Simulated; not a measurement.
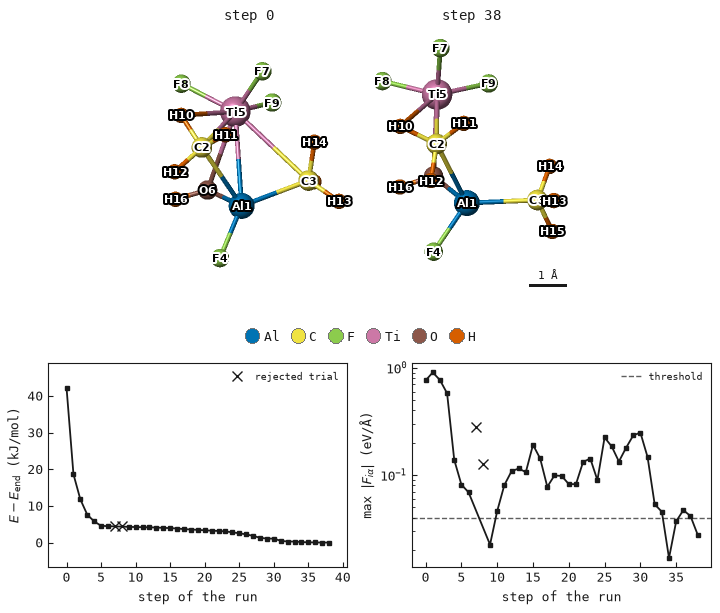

First and last geometry of a constrained relaxation of C₂H₇AlF₄OTi, with the history of the run. The picture is a ball-and-stick view, seen at a tilt.

The reaction that was planned forms Al1–O6, C2–Ti5 and breaks Al1–C2, Ti5–O6 (atoms numbered from 1 in input order).

Method: RKS PBE0-D4/def2-SVP.

Input
```yaml
crystal:
  periodic: [false, false, false]
  atoms:
    - {symbol: Al, position_ang: [-0.654400, -1.058600, -0.617200]}
    - {symbol: C, position_ang: [1.586600, -0.620800, -0.757300]}
    - {symbol: C, position_ang: [-1.655900, 0.673000, -0.833300]}
    - {symbol: F, position_ang: [-0.806800, -2.576800, -1.241100]}
    - {symbol: Ti, position_ang: [0.451500, 0.895200, 0.983100]}
    - {symbol: O, position_ang: [-0.794900, -1.149500, 1.552600]}
    - {symbol: F, position_ang: [1.177800, 2.117900, 0.018300]}
    - {symbol: F, position_ang: [1.607500, 0.583500, 2.208200]}
    - {symbol: F, position_ang: [-0.738400, 1.837500, 1.767100]}
    - {symbol: H, position_ang: [2.261500, -0.275000, 0.047400]}
    - {symbol: H, position_ang: [1.791600, -0.014700, -1.644600]}
    - {symbol: H, position_ang: [1.903100, -1.641300, -0.992200]}
    - {symbol: H, position_ang: [-2.294700, 0.726600, -1.722300]}
    - {symbol: H, position_ang: [-0.983100, 1.549900, -0.902200]}
    - {symbol: H, position_ang: [-2.325000, 0.831200, 0.025800]}
    - {symbol: H, position_ang: [-0.526300, -1.878000, 2.107700]}
basis:
  gaussian: {orbitals: def2-SVP}
hamiltonian: {xc: pbe0, dispersion: d4}
relax: {f_tol: 0.04, max_steps: 150, escape_saddle: false, constraints: [{distance: [0, 5]}, {distance: [1, 4]}, {distance: [0, 1]}, {distance: [4, 5]}]}
```

Launched with:
```bash
dft run in.yaml --threads 4 --pin off --events-out ev --progress --plain --max-ram 66560MiB --backend cuda --devices 0, --max-vram 37GiB
```

Did the run converge, and what did it change?

Answer. It converged. Over 36 accepted moves (38 points after the start) the energy falls by 42.2 kJ/mol. Largest force component left free by the constraints: 0.76 eV/Å at the start, 0.028 eV/Å at the end. The line search rejected the trial steps at points 7, 8 of the run, counted from 0. The forces were under the threshold at step 9 (counted from 0), but the run went on from there. H15 moves most after the best rigid fit: 1.58 Å. By element the largest moves are H 1.58 Å, F 1.36 Å, Ti 0.73 Å, C 0.58 Å, O 0.42 Å, Al 0.27 Å. Near-neighbour distances that change, for instance: Ti5–H15 2.938 → 4.887 Å, C3–Ti5 2.791 → 4.040 Å, Ti5–H14 2.458 → 3.654 Å, Al1–Ti5 2.757 → 3.174 Å. Bonds break, among them: C3–Ti5 (2.79 → 4.04 Å). Among the angles between lasting bonds that change: C2–Ti5–F9 160.6° → 123.9°, Al1–C2–H12 96.8° → 70.3°, C2–Ti5–F8 94.5° → 119.2°. Among other motions, torsion angles change about Al1–C3 by about 55°. The run took about 90 s of wall time on a shared GPU.

```tsv
step	E − E(0), kJ/mol	largest force component, eV/Å	note
0	0.00	0.7607	
1	-23.55	0.9038	
2	-30.40	0.7677	
3	-34.57	0.5779	
4	-36.40	0.1384	
5	-37.60	0.0814	
6	-37.71	0.0690	
7	-37.58	0.2797	rejected
8	-37.66	0.1275	rejected
9	-37.89	0.0225	
10	-37.94	0.0461	
11	-37.98	0.0806	
13	-38.08	0.1151	
14	-38.16	0.1063	
16	-38.34	0.1427	
17	-38.51	0.0777	
19	-38.71	0.0981	
20	-38.83	0.0823	
22	-39.01	0.1324	
23	-39.12	0.1425	
25	-39.63	0.2238	
26	-39.94	0.1844	
28	-40.86	0.1792	
29	-41.09	0.2338	
31	-41.69	0.1475	
32	-41.89	0.0533	
34	-42.03	0.0168	
35	-42.11	0.0370	
37	-42.17	0.0415	
38	-42.18	0.0279
```

Hardware used: one NVIDIA H100 GPU, with 4 threads of AMD EPYC 7R13. The host and GPU were shared, and the program was a development build.
